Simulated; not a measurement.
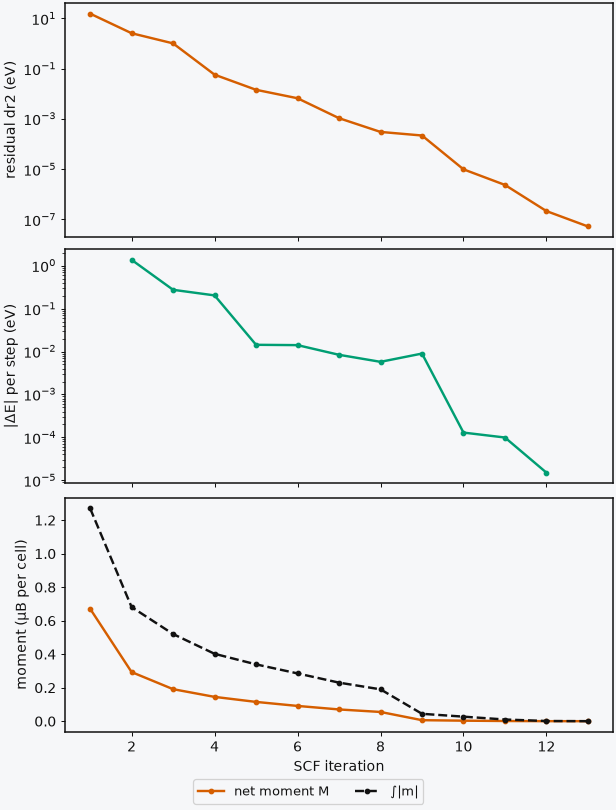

Figure. SCF iterations of a calculation: density residual dr2, step-to-step change of the Harris–Foulkes energy, magnetic moments. ScAl$_{2}$Sb$_{2}$As (Pm, 12 atoms in the cell); DFT PBE, scalar-relativistic, plane waves, PAW; cutoff 420 eV, 4×2×4 k-mesh, Gaussian smearing of 0.1 eV, collinear spins. Energy differences below 3 × 10⁻⁶ eV aren't drawn. dr2 is the charge part; the magnetisation has a residual of its own.

It did not finish: the time limit cut it off after 13 iterations. The residual is still falling at the last step (down to 5 × 10⁻⁸). The program keeps the magnetisation out of the quasi-Newton mixer until iteration 7 and then restarts the mixer with it. The residual starts near 20 and ends near 5 × 10⁻⁸ eV. The net moment goes from 0.7 to 0.0 μB per cell, though in an unconverged run this needn't be final.

Cost: the PBE single point behind this (12 atoms in its input) was stopped at its time limit after 43 s of wall time on one thread of Intel Xeon Gold 6455B (Sapphire Rapids), with a peak memory of 0.89 GiB. The host was shared with other jobs. The program was a development build.
